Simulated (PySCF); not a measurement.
C6H15OPSi (SMILES CC(=O)CP(C)[SiH](C)C)

```xyz
24

C     2.5973    1.4056    0.5001
C     1.1183    1.3648    0.7693
O     0.3585    2.2333    0.4082
C     0.6492    0.1316    1.4737
P     0.6408   -1.2820    0.2275
C    -0.3659   -2.4694    1.2289
Si   -0.9995   -0.5652   -1.1707
C    -0.1665    0.4986   -2.5047
C    -2.4082    0.3939   -0.3142
H     2.8959    0.4677    0.0333
H     2.8451    2.2435   -0.1461
H     3.1367    1.5035    1.4402
H     1.3376   -0.1566    2.2711
H    -0.3562    0.2696    1.8758
H     0.2252   -2.8167    2.0752
H    -1.2857   -2.0146    1.5914
H    -0.6072   -3.3232    0.5994
H    -1.5455   -1.8047   -1.7617
H     0.7287    0.0195   -2.8900
H    -0.8406    0.6689   -3.3374
H     0.1176    1.4670   -2.1044
H    -2.0414    1.3427    0.0682
H    -2.8345   -0.1645    0.5155
H    -3.2113    0.6065   -1.0131
```

Geometry: GFN2-xTB.

The calculation used PySCF, PBE0/pcSseg-1, SCF density, gas phase, non-relativistic.

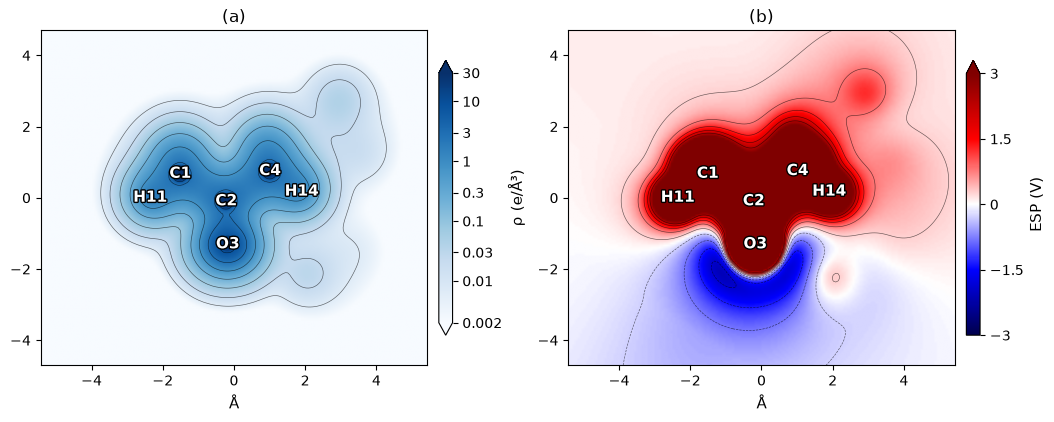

Figure 1. (a) total electron density; (b) electrostatic potential on the plane of atoms C1, C2 and O3.

Read the bonding off the picture.

Answer.
- The section cuts through C, O and H sites.
- C–O (1.21 Å): the density is about 3.3 e/Å³ at the midpoint.
- C–C (1.50 Å): ρ is about 1.8 e/Å³ halfway.
- C–H (1.09 Å): ρ at the midpoint is about 2 e/Å³.
- In this plane, outside the dense part of the molecule, the potential is most negative (−2.1 V) near O3.

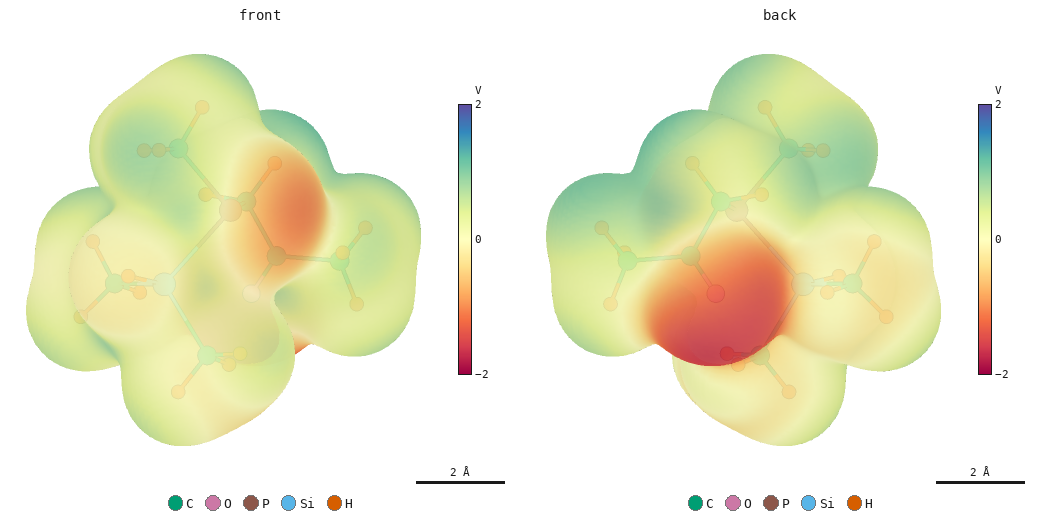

Figure 2. The molecular electrostatic potential painted on the density surface at 0.002 e/bohr³, seen from the front and from behind; red is negative and blue positive.

Describe the electrostatic potential map.

Answer. The most negative region (about −1.6 V) lies over O3, the most positive (about +1.1 V) over H12 and H13. O3 is a likely acceptor of a hydrogen bond.

How polar is the molecule by this calculation?

Answer. Its dipole moment is 1.91 D.

Run time: the PBE0/pcSseg-1 NMR shielding run behind this (24 atoms in its input) took 3.6 min on one thread (processor not recorded).
